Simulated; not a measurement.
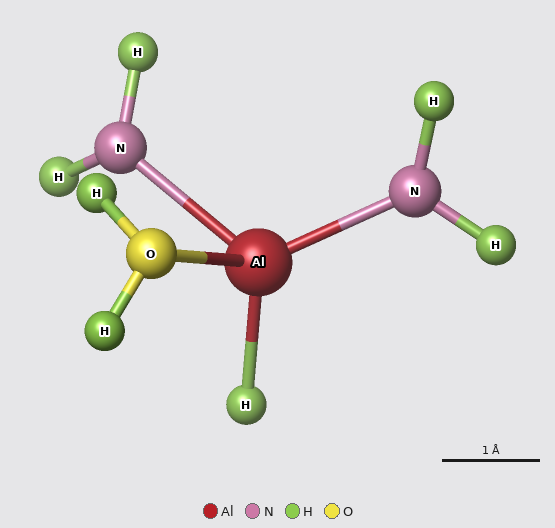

**Figure 1.** The structure as given in the input (ball-and-stick view, seen at a tilt). Sticks mark near contacts.

## Molecular dynamics, with input and output: AlN2H7O (part 1 of 3)

- system: AlN2H7O
- method: RKS B3LYP-D4/6-31G*

It belongs to a series of runs on one base structure; here: dynamics from the highest image of the converged band.

**Output**
```
Engine: dft, x86_64-unknown-linux-gnu
Functional definition: B3LYP
  parameter a0 = 0.2
  parameter ax = 0.72
  parameter ac = 0.81
  exchange = (1 - a0 - ax)*slater_x + ax*b88_x + a0*exact_x
  correlation = (1 - ac)*vwn_rpa_c + ac*lyp_c
865 factors; integrals over basis functions are off by at most 6.5e-4 eV
mean field evaluation 1: about -11725.7988 eV, gradient 8.7e1 eV
mean field evaluation 2: about -11704.9637 eV, gradient 1.3e2 eV
mean field evaluation 4: about -11739.9611 eV, gradient 8.4e0 eV
mean field evaluation 8: about -11740.1033 eV, gradient 2.0e-2 eV
mean field -11740.10332282 eV, -431.4408393857 hartree, gradient 1.1e-5 eV, S^2 0.000000; 0 other end points of the search recorded, 0 dependent functions left out
the calculation of the forces begins
reference -11740.10357445 eV, -431.4408486331 hartree; 21, 21 occupied and 57, 57 virtual orbitals, 865 factors
md step     0: t =     0.00 fs  T =   100.0 K  F+E_penalty+E_count = -11740.38419897 eV  E_kin = 0.116334 eV  conserved = -11740.26786497 eV  (24 SCF iters)
these checks for a lower state are left out or cut short: starts, cluster_reference, orbital_swaps, neighbouring_geometries, increment
865 factors; integrals over basis functions are off by at most 6.5e-4 eV
mean field evaluation 16: about -11740.0882 eV, gradient 6.5e-1 eV
mean field -11740.10107229 eV, -431.4407566803 hartree, gradient 7.9e-5 eV, S^2 0.000000; 0 other end points of the search recorded, 0 dependent functions left out
the calculation of the forces begins
reference -11740.10132402 eV, -431.4407659313 hartree; 21, 21 occupied and 57, 57 virtual orbitals, 865 factors
md step     1: t =     0.50 fs  T =    98.0 K  F+E_penalty+E_count = -11740.38182852 eV  E_kin = 0.114018 eV  conserved = -11740.26781010 eV  (26 SCF iters)
[... from here on the SCF iterations and repeated set-up lines of each step are left out, up to the last step ...]
md step     2: t =     1.00 fs  T =    92.7 K  F+E_penalty+E_count = -11740.37556743 eV  E_kin = 0.107886 eV  conserved = -11740.26768158 eV  (25 SCF iters)
md step     3: t =     1.50 fs  T =    85.8 K  F+E_penalty+E_count = -11740.36740667 eV  E_kin = 0.099872 eV  conserved = -11740.26753478 eV  (23 SCF iters)
md step     4: t =     2.00 fs  T =    79.3 K  F+E_penalty+E_count = -11740.35963060 eV  E_kin = 0.092201 eV  conserved = -11740.26742948 eV  (24 SCF iters)
md step     5: t =     2.50 fs  T =    74.3 K  F+E_penalty+E_count = -11740.35388492 eV  E_kin = 0.086481 eV  conserved = -11740.26740415 eV  (22 SCF iters)
md step     6: t =     3.00 fs  T =    71.4 K  F+E_penalty+E_count = -11740.35057519 eV  E_kin = 0.083115 eV  conserved = -11740.26746019 eV  (24 SCF iters)
md step     7: t =     3.50 fs  T =    69.9 K  F+E_penalty+E_count = -11740.34884094 eV  E_kin = 0.081278 eV  conserved = -11740.26756330 eV  (24 SCF iters)
md step     8: t =     4.00 fs  T =    68.3 K  F+E_penalty+E_count = -11740.34709174 eV  E_kin = 0.079433 eV  conserved = -11740.26765893 eV  (25 SCF iters)
md step     9: t =     4.50 fs  T =    65.5 K  F+E_penalty+E_count = -11740.34385543 eV  E_kin = 0.076159 eV  conserved = -11740.26769680 eV  (26 SCF iters)
md step    10: t =     5.00 fs  T =    61.0 K  F+E_penalty+E_count = -11740.33855922 eV  E_kin = 0.070906 eV  conserved = -11740.26765332 eV  (26 SCF iters)
md step    11: t =     5.50 fs  T =    55.3 K  F+E_penalty+E_count = -11740.33189004 eV  E_kin = 0.064345 eV  conserved = -11740.26754475 eV  (24 SCF iters)
md step    12: t =     6.00 fs  T =    50.0 K  F+E_penalty+E_count = -11740.32553601 eV  E_kin = 0.058113 eV  conserved = -11740.26742305 eV  (23 SCF iters)
md step    13: t =     6.50 fs  T =    46.4 K  F+E_penalty+E_count = -11740.32138046 eV  E_kin = 0.054029 eV  conserved = -11740.26735186 eV  (23 SCF iters)
md step    14: t =     7.00 fs  T =    45.7 K  F+E_penalty+E_count = -11740.32052099 eV  E_kin = 0.053148 eV  conserved = -11740.26737264 eV  (22 SCF iters)
md step    15: t =     7.50 fs  T =    47.4 K  F+E_penalty+E_count = -11740.32263480 eV  E_kin = 0.055154 eV  conserved = -11740.26748038 eV  (23 SCF iters)
md step    16: t =     8.00 fs  T =    50.2 K  F+E_penalty+E_count = -11740.32605449 eV  E_kin = 0.058428 eV  conserved = -11740.26762651 eV  (23 SCF iters)
md step    17: t =     8.50 fs  T =    52.2 K  F+E_penalty+E_count = -11740.32851001 eV  E_kin = 0.060763 eV  conserved = -11740.26774693 eV  (23 SCF iters)
md step    18: t =     9.00 fs  T =    51.9 K  F+E_penalty+E_count = -11740.32812529 eV  E_kin = 0.060333 eV  conserved = -11740.26779254 eV  (22 SCF iters)
md step    19: t =     9.50 fs  T =    48.5 K  F+E_penalty+E_count = -11740.32418676 eV  E_kin = 0.056438 eV  conserved = -11740.26774859 eV  (23 SCF iters)
md step    20: t =    10.00 fs  T =    42.8 K  F+E_penalty+E_count = -11740.31738039 eV  E_kin = 0.049744 eV  conserved = -11740.26763668 eV  (26 SCF iters)
md step    21: t =    10.50 fs  T =    36.1 K  F+E_penalty+E_count = -11740.30945967 eV  E_kin = 0.041956 eV  conserved = -11740.26750326 eV  (24 SCF iters)
md step    22: t =    11.00 fs  T =    30.2 K  F+E_penalty+E_count = -11740.30251626 eV  E_kin = 0.035115 eV  conserved = -11740.26740138 eV  (22 SCF iters)
md step    23: t =    11.50 fs  T =    26.5 K  F+E_penalty+E_count = -11740.29814866 eV  E_kin = 0.030779 eV  conserved = -11740.26736951 eV  (23 SCF iters)
md step    24: t =    12.00 fs  T =    25.3 K  F+E_penalty+E_count = -11740.29686264 eV  E_kin = 0.029448 eV  conserved = -11740.26741514 eV  (21 SCF iters)
md step    25: t =    12.50 fs  T =    26.2 K  F+E_penalty+E_count = -11740.29795857 eV  E_kin = 0.030448 eV  conserved = -11740.26751080 eV  (23 SCF iters)
md step    26: t =    13.00 fs  T =    27.8 K  F+E_penalty+E_count = -11740.29996134 eV  E_kin = 0.032355 eV  conserved = -11740.26760609 eV  (23 SCF iters)
md step    27: t =    13.50 fs  T =    29.0 K  F+E_penalty+E_count = -11740.30140271 eV  E_kin = 0.033751 eV  conserved = -11740.26765168 eV  (23 SCF iters)
md step    28: t =    14.00 fs  T =    29.2 K  F+E_penalty+E_count = -11740.30158642 eV  E_kin = 0.033963 eV  conserved = -11740.26762347 eV  (23 SCF iters)
md step    29: t =    14.50 fs  T =    28.7 K  F+E_penalty+E_count = -11740.30095344 eV  E_kin = 0.033416 eV  conserved = -11740.26753724 eV  (23 SCF iters)
md step    30: t =    15.00 fs  T =    28.7 K  F+E_penalty+E_count = -11740.30083193 eV  E_kin = 0.033389 eV  conserved = -11740.26744260 eV  (23 SCF iters)
md step    31: t =    15.50 fs  T =    30.3 K  F+E_penalty+E_count = -11740.30267180 eV  E_kin = 0.035275 eV  conserved = -11740.26739658 eV  (22 SCF iters)
md step    32: t =    16.00 fs  T =    34.2 K  F+E_penalty+E_count = -11740.30717160 eV  E_kin = 0.039741 eV  conserved = -11740.26743050 eV  (22 SCF iters)
md step    33: t =    16.50 fs  T =    39.8 K  F+E_penalty+E_count = -11740.31379659 eV  E_kin = 0.046264 eV  conserved = -11740.26753222 eV  (22 SCF iters)
md step    34: t =    17.00 fs  T =    45.8 K  F+E_penalty+E_count = -11740.32095514 eV  E_kin = 0.053299 eV  conserved = -11740.26765647 eV  (23 SCF iters)
md step    35: t =    17.50 fs  T =    50.7 K  F+E_penalty+E_count = -11740.32669497 eV  E_kin = 0.058945 eV  conserved = -11740.26775014 eV  (23 SCF iters)
md step    36: t =    18.00 fs  T =    53.1 K  F+E_penalty+E_count = -11740.32952585 eV  E_kin = 0.061748 eV  conserved = -11740.26777821 eV  (23 SCF iters)
md step    37: t =    18.50 fs  T =    52.7 K  F+E_penalty+E_count = -11740.32898404 eV  E_kin = 0.061251 eV  conserved = -11740.26773283 eV  (23 SCF iters)
md step    38: t =    19.00 fs  T =    50.0 K  F+E_penalty+E_count = -11740.32576396 eV  E_kin = 0.058131 eV  conserved = -11740.26763286 eV  (23 SCF iters)
md step    39: t =    19.50 fs  T =    46.3 K  F+E_penalty+E_count = -11740.32142450 eV  E_kin = 0.053909 eV  conserved = -11740.26751552 eV  (23 SCF iters)
md step    40: t =    20.00 fs  T =    43.3 K  F+E_penalty+E_count = -11740.31779842 eV  E_kin = 0.050374 eV  conserved = -11740.26742484 eV  (23 SCF iters)
md step    41: t =    20.50 fs  T =    42.0 K  F+E_penalty+E_count = -11740.31629974 eV  E_kin = 0.048904 eV  conserved = -11740.26739550 eV  (23 SCF iters)
md step    42: t =    21.00 fs  T =    42.9 K  F+E_penalty+E_count = -11740.31738249 eV  E_kin = 0.049944 eV  conserved = -11740.26743828 eV  (22 SCF iters)
md step    43: t =    21.50 fs  T =    45.4 K  F+E_penalty+E_count = -11740.32038855 eV  E_kin = 0.052858 eV  conserved = -11740.26753013 eV  (26 SCF iters)
md step    44: t =    22.00 fs  T =    48.4 K  F+E_penalty+E_count = -11740.32390494 eV  E_kin = 0.056281 eV  conserved = -11740.26762377 eV  (23 SCF iters)
md step    45: t =    22.50 fs  T =    50.6 K  F+E_penalty+E_count = -11740.32649770 eV  E_kin = 0.058828 eV  conserved = -11740.26766952 eV  (22 SCF iters)
md step    46: t =    23.00 fs  T =    51.4 K  F+E_penalty+E_count = -11740.32747287 eV  E_kin = 0.059830 eV  conserved = -11740.26764277 eV  (23 SCF iters)
md step    47: t =    23.50 fs  T =    51.3 K  F+E_penalty+E_count = -11740.32724718 eV  E_kin = 0.059687 eV  conserved = -11740.26755970 eV  (22 SCF iters)
md step    48: t =    24.00 fs  T =    51.3 K  F+E_penalty+E_count = -11740.32709689 eV  E_kin = 0.059628 eV  conserved = -11740.26746918 eV  (22 SCF iters)
md step    49: t =    24.50 fs  T =    52.4 K  F+E_penalty+E_count = -11740.32841161 eV  E_kin = 0.060988 eV  conserved = -11740.26742393 eV  (23 SCF iters)
md step    50: t =    25.00 fs  T =    55.4 K  F+E_penalty+E_count = -11740.33189150 eV  E_kin = 0.064443 eV  conserved = -11740.26744896 eV  (22 SCF iters)
md step    51: t =    25.50 fs  T =    59.9 K  F+E_penalty+E_count = -11740.33715721 eV  E_kin = 0.069627 eV  conserved = -11740.26753052 eV  (23 SCF iters)
md step    52: t =    26.00 fs  T =    64.7 K  F+E_penalty+E_count = -11740.34295020 eV  E_kin = 0.075321 eV  conserved = -11740.26762903 eV  (23 SCF iters)
md step    53: t =    26.50 fs  T =    68.8 K  F+E_penalty+E_count = -11740.34773559 eV  E_kin = 0.080033 eV  conserved = -11740.26770309 eV  (22 SCF iters)
md step    54: t =    27.00 fs  T =    71.0 K  F+E_penalty+E_count = -11740.35034963 eV  E_kin = 0.082623 eV  conserved = -11740.26772666 eV  (22 SCF iters)
md step    55: t =    27.50 fs  T =    71.1 K  F+E_penalty+E_count = -11740.35041951 eV  E_kin = 0.082726 eV  conserved = -11740.26769398 eV  (23 SCF iters)
md step    56: t =    28.00 fs  T =    69.5 K  F+E_penalty+E_count = -11740.34846261 eV  E_kin = 0.080845 eV  conserved = -11740.26761735 eV  (23 SCF iters)
md step    57: t =    28.50 fs  T =    67.2 K  F+E_penalty+E_count = -11740.34569152 eV  E_kin = 0.078169 eV  conserved = -11740.26752278 eV  (23 SCF iters)
md step    58: t =    29.00 fs  T =    65.5 K  F+E_penalty+E_count = -11740.34359633 eV  E_kin = 0.076152 eV  conserved = -11740.26744396 eV  (23 SCF iters)
md step    59: t =    29.50 fs  T =    65.3 K  F+E_penalty+E_count = -11740.34341099 eV  E_kin = 0.075999 eV  conserved = -11740.26741192 eV  (22 SCF iters)
md step    60: t =    30.00 fs  T =    67.2 K  F+E_penalty+E_count = -11740.34563462 eV  E_kin = 0.078194 eV  conserved = -11740.26744092 eV  (23 SCF iters)
md step    61: t =    30.50 fs  T =    70.7 K  F+E_penalty+E_count = -11740.34982294 eV  E_kin = 0.082305 eV  conserved = -11740.26751808 eV  (23 SCF iters)
md step    62: t =    31.00 fs  T =    74.9 K  F+E_penalty+E_count = -11740.35479815 eV  E_kin = 0.087192 eV  conserved = -11740.26760643 eV  (26 SCF iters)
md step    63: t =    31.50 fs  T =    78.7 K  F+E_penalty+E_count = -11740.35922230 eV  E_kin = 0.091559 eV  conserved = -11740.26766316 eV  (26 SCF iters)
md step    64: t =    32.00 fs  T =    81.3 K  F+E_penalty+E_count = -11740.36224567 eV  E_kin = 0.094580 eV  conserved = -11740.26766591 eV  (26 SCF iters)
md step    65: t =    32.50 fs  T =    82.7 K  F+E_penalty+E_count = -11740.36384646 eV  E_kin = 0.096220 eV  conserved = -11740.26762632 eV  (26 SCF iters)
md step    66: t =    33.00 fs  T =    83.4 K  F+E_penalty+E_count = -11740.36465324 eV  E_kin = 0.097072 eV  conserved = -11740.26758114 eV  (26 SCF iters)
md step    67: t =    33.50 fs  T =    84.1 K  F+E_penalty+E_count = -11740.36538754 eV  E_kin = 0.097822 eV  conserved = -11740.26756564 eV  (25 SCF iters)
md step    68: t =    34.00 fs  T =    84.9 K  F+E_penalty+E_count = -11740.36632913 eV  E_kin = 0.098740 eV  conserved = -11740.26758904 eV  (25 SCF iters)
md step    69: t =    34.50 fs  T =    85.6 K  F+E_penalty+E_count = -11740.36716605 eV  E_kin = 0.099534 eV  conserved = -11740.26763202 eV  (26 SCF iters)
md step    70: t =    35.00 fs  T =    85.6 K  F+E_penalty+E_count = -11740.36727122 eV  E_kin = 0.099606 eV  conserved = -11740.26766494 eV  (25 SCF iters)
md step    71: t =    35.50 fs  T =    84.7 K  F+E_penalty+E_count = -11740.36614572 eV  E_kin = 0.098477 eV  conserved = -11740.26766897 eV  (25 SCF iters)
md step    72: t =    36.00 fs  T =    82.6 K  F+E_penalty+E_count = -11740.36371921 eV  E_kin = 0.096076 eV  conserved = -11740.26764333 eV  (25 SCF iters)
md step    73: t =    36.50 fs  T =    79.8 K  F+E_penalty+E_count = -11740.36037835 eV  E_kin = 0.092778 eV  conserved = -11740.26760047 eV  (23 SCF iters)
md step    74: t =    37.00 fs  T =    76.7 K  F+E_penalty+E_count = -11740.35678772 eV  E_kin = 0.089231 eV  conserved = -11740.26755629 eV  (22 SCF iters)
md step    75: t =    37.50 fs  T =    74.0 K  F+E_penalty+E_count = -11740.35364471 eV  E_kin = 0.086121 eV  conserved = -11740.26752383 eV  (23 SCF iters)
md step    76: t =    38.00 fs  T =    72.2 K  F+E_penalty+E_count = -11740.35146729 eV  E_kin = 0.083955 eV  conserved = -11740.26751197 eV  (23 SCF iters)
md step    77: t =    38.50 fs  T =    71.3 K  F+E_penalty+E_count = -11740.35044510 eV  E_kin = 0.082920 eV  conserved = -11740.26752503 eV  (22 SCF iters)
md step    78: t =    39.00 fs  T =    71.2 K  F+E_penalty+E_count = -11740.35037006 eV  E_kin = 0.082810 eV  conserved = -11740.26756001 eV  (23 SCF iters)
md step    79: t =    39.50 fs  T =    71.4 K  F+E_penalty+E_count = -11740.35069371 eV  E_kin = 0.083091 eV  conserved = -11740.26760265 eV  (23 SCF iters)
md step    80: t =    40.00 fs  T =    71.5 K  F+E_penalty+E_count = -11740.35076101 eV  E_kin = 0.083132 eV  conserved = -11740.26762908 eV  (22 SCF iters)
md step    81: t =    40.50 fs  T =    71.0 K  F+E_penalty+E_count = -11740.35017622 eV  E_kin = 0.082557 eV  conserved = -11740.26761892 eV  (23 SCF iters)
md step    82: t =    41.00 fs  T =    70.1 K  F+E_penalty+E_count = -11740.34910564 eV  E_kin = 0.081534 eV  conserved = -11740.26757128 eV  (23 SCF iters)
md step    83: t =    41.50 fs  T =    69.4 K  F+E_penalty+E_count = -11740.34828207 eV  E_kin = 0.080772 eV  conserved = -11740.26751052 eV  (23 SCF iters)
md step    84: t =    42.00 fs  T =    69.8 K  F+E_penalty+E_count = -11740.34863537 eV  E_kin = 0.081163 eV  conserved = -11740.26747204 eV  (22 SCF iters)
md step    85: t =    42.50 fs  T =    71.6 K  F+E_penalty+E_count = -11740.35075381 eV  E_kin = 0.083274 eV  conserved = -11740.26748024 eV  (23 SCF iters)
md step    86: t =    43.00 fs  T =    74.8 K  F+E_penalty+E_count = -11740.35451547 eV  E_kin = 0.086982 eV  conserved = -11740.26753352 eV  (22 SCF iters)
md step    87: t =    43.50 fs  T =    78.7 K  F+E_penalty+E_count = -11740.35910651 eV  E_kin = 0.091497 eV  conserved = -11740.26760919 eV  (23 SCF iters)
md step    88: t =    44.00 fs  T =    82.3 K  F+E_penalty+E_count = -11740.36336419 eV  E_kin = 0.095685 eV  conserved = -11740.26767876 eV  (23 SCF iters)
md step    89: t =    44.50 fs  T =    84.7 K  F+E_penalty+E_count = -11740.36621852 eV  E_kin = 0.098498 eV  conserved = -11740.26772057 eV  (25 SCF iters)
md step    90: t =    45.00 fs  T =    85.4 K  F+E_penalty+E_count = -11740.36704017 eV  E_kin = 0.099317 eV  conserved = -11740.26772304 eV  (22 SCF iters)
md step    91: t =    45.50 fs  T =    84.4 K  F+E_penalty+E_count = -11740.36582862 eV  E_kin = 0.098145 eV  conserved = -11740.26768394 eV  (22 SCF iters)
md step    92: t =    46.00 fs  T =    82.2 K  F+E_penalty+E_count = -11740.36324021 eV  E_kin = 0.095629 eV  conserved = -11740.26761151 eV  (23 SCF iters)
md step    93: t =    46.50 fs  T =    79.9 K  F+E_penalty+E_count = -11740.36044367 eV  E_kin = 0.092917 eV  conserved = -11740.26752641 eV  (23 SCF iters)
md step    94: t =    47.00 fs  T =    78.5 K  F+E_penalty+E_count = -11740.35878460 eV  E_kin = 0.091326 eV  conserved = -11740.26745908 eV  (23 SCF iters)
md step    95: t =    47.50 fs  T =    79.0 K  F+E_penalty+E_count = -11740.35931343 eV  E_kin = 0.091875 eV  conserved = -11740.26743803 eV  (23 SCF iters)
md step    96: t =    48.00 fs  T =    81.6 K  F+E_penalty+E_count = -11740.36235676 eV  E_kin = 0.094883 eV  conserved = -11740.26747365 eV  (23 SCF iters)
md step    97: t =    48.50 fs  T =    85.8 K  F+E_penalty+E_count = -11740.36737132 eV  E_kin = 0.099822 eV  conserved = -11740.26754883 eV  (22 SCF iters)
md step    98: t =    49.00 fs  T =    90.8 K  F+E_penalty+E_count = -11740.37320896 eV  E_kin = 0.105582 eV  conserved = -11740.26762694 eV  (23 SCF iters)
md step    99: t =    49.50 fs  T =    95.4 K  F+E_penalty+E_count = -11740.37866689 eV  E_kin = 0.110992 eV  conserved = -11740.26767499 eV  (23 SCF iters)
md step   100: t =    50.00 fs  T =    99.1 K  F+E_penalty+E_count = -11740.38298163 eV  E_kin = 0.115297 eV  conserved = -11740.26768457 eV  (22 SCF iters)
md step   101: t =    50.50 fs  T =   101.7 K  F+E_penalty+E_count = -11740.38595861 eV  E_kin = 0.118285 eV  conserved = -11740.26767350 eV  (23 SCF iters)
md step   102: t =    51.00 fs  T =   103.2 K  F+E_penalty+E_count = -11740.38771927 eV  E_kin = 0.120054 eV  conserved = -11740.26766538 eV  (22 SCF iters)
md step   103: t =    51.50 fs  T =   103.7 K  F+E_penalty+E_count = -11740.38835862 eV  E_kin = 0.120691 eV  conserved = -11740.26766744 eV  (23 SCF iters)
md step   104: t =    52.00 fs  T =   103.3 K  F+E_penalty+E_count = -11740.38783418 eV  E_kin = 0.120166 eV  conserved = -11740.26766773 eV  (23 SCF iters)
md step   105: t =    52.50 fs  T =   101.8 K  F+E_penalty+E_count = -11740.38613596 eV  E_kin = 0.118485 eV  conserved = -11740.26765063 eV  (22 SCF iters)
md step   106: t =    53.00 fs  T =    99.6 K  F+E_penalty+E_count = -11740.38351246 eV  E_kin = 0.115898 eV  conserved = -11740.26761401 eV  (22 SCF iters)
md step   107: t =    53.50 fs  T =    97.1 K  F+E_penalty+E_count = -11740.38050373 eV  E_kin = 0.112932 eV  conserved = -11740.26757209 eV  (22 SCF iters)
md step   108: t =    54.00 fs  T =    94.7 K  F+E_penalty+E_count = -11740.37773250 eV  E_kin = 0.110187 eV  conserved = -11740.26754514 eV  (22 SCF iters)
md step   109: t =    54.50 fs  T =    92.9 K  F+E_penalty+E_count = -11740.37560303 eV  E_kin = 0.108057 eV  conserved = -11740.26754579 eV  (23 SCF iters)
md step   110: t =    55.00 fs  T =    91.6 K  F+E_penalty+E_count = -11740.37410858 eV  E_kin = 0.106536 eV  conserved = -11740.26757209 eV  (22 SCF iters)
md step   111: t =    55.50 fs  T =    90.5 K  F+E_penalty+E_count = -11740.37285940 eV  E_kin = 0.105250 eV  conserved = -11740.26760904 eV  (23 SCF iters)
md step   112: t =    56.00 fs  T =    89.1 K  F+E_penalty+E_count = -11740.37131191 eV  E_kin = 0.103676 eV  conserved = -11740.26763575 eV  (25 SCF iters)
md step   113: t =    56.50 fs  T =    87.2 K  F+E_penalty+E_count = -11740.36908564 eV  E_kin = 0.101450 eV  conserved = -11740.26763579 eV  (22 SCF iters)
```

Timing: the B3LYP-D4/6-31G* dynamics run behind this (11 atoms in its input) took 6.1 min (wall time) on one thread of AMD EPYC 9R45 (Zen 5), with a peak memory of 0.17 GiB. Command: `dft run input.yaml --threads 1 --pin off --max-ram 2048MiB --backend cpu --events-out ev --progress --plain --runs-dir out`. The host was shared with other jobs. The program was a development build.
